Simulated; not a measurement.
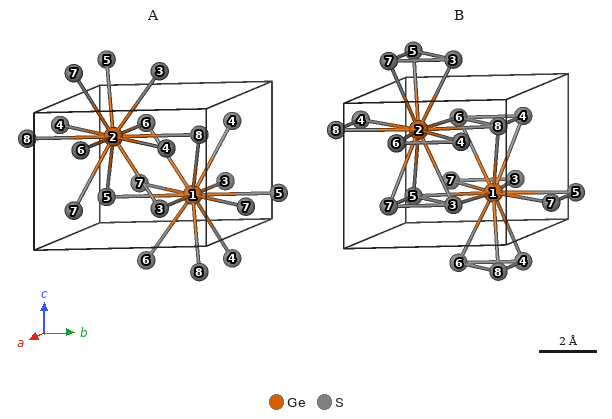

Two geometries of crystalline GeS₃ (built on the Ni3Sn (D0_19)_194 type) (coarse preliminary run), drawn at one scale. One is the start of a relaxation, the other its converged end. The picture is a ball-and-stick view of the cell of the calculation, seen slightly off an axis.

These are results of an electronic-structure code, DFT r2SCAN, scalar-relativistic, plane waves, PAW, not measurements. Set-up: plane-wave cutoff 500 eV; k-point mesh 3 × 3 × 4; occupations gaussian; smearing width 0.1 eV; no spin polarisation; cell and atoms relaxed; force threshold 0.04 eV/Å; at most 70 steps.

> Which of the two is the end point?

Structure B is the relaxed one. Case: Ni3Sn (D0_19) type (P6_3/mmc, No. 194). The largest moves relative to the cell, 0.34 Å, are those of S3, S4, S5, S6, S7 and S8. S6 goes along [1 2 0]. Ge stays in place. Cell: a = b 6.180 → 5.828 Å (−5.7 %), c 4.960 → 5.246 Å (+5.8 %). Volume −5.9 %. Among the contacts that change: S3–S5 3.084 → 2.320 Å, Ge1–S3 3.090 → 2.934 Å, Ge1–S4 3.053 → 2.945 Å. The space group stays P6_3/mmc (No. 194). Over 6 accepted moves (8 points after the start) the energy falls by 241 meV per atom. Largest force component: 0.57 eV/Å at the start, 0.013 eV/Å at the end. Pressure: −8.71 GPa at the start and −0.01 GPa at the end. The line search rejected the trial step at point 3 of the run, counted from 0. At 1 point the geometry stayed and the basis and grid were re-selected for the new cell (energy shift of 0.1 meV per atom at most each time).

Timing: the r2SCAN cell relaxation behind this (8 atoms in its input) needed 84 s (wall time) on one thread of Intel Xeon Platinum 8375C (Ice Lake), with a peak memory of 0.9 GiB. Command: `dft run input.yaml --threads 1 --pin off --max-ram 2560MiB --backend cpu --events-out ev --progress --plain --runs-dir out`. The host was shared with other jobs. The program was a development build.
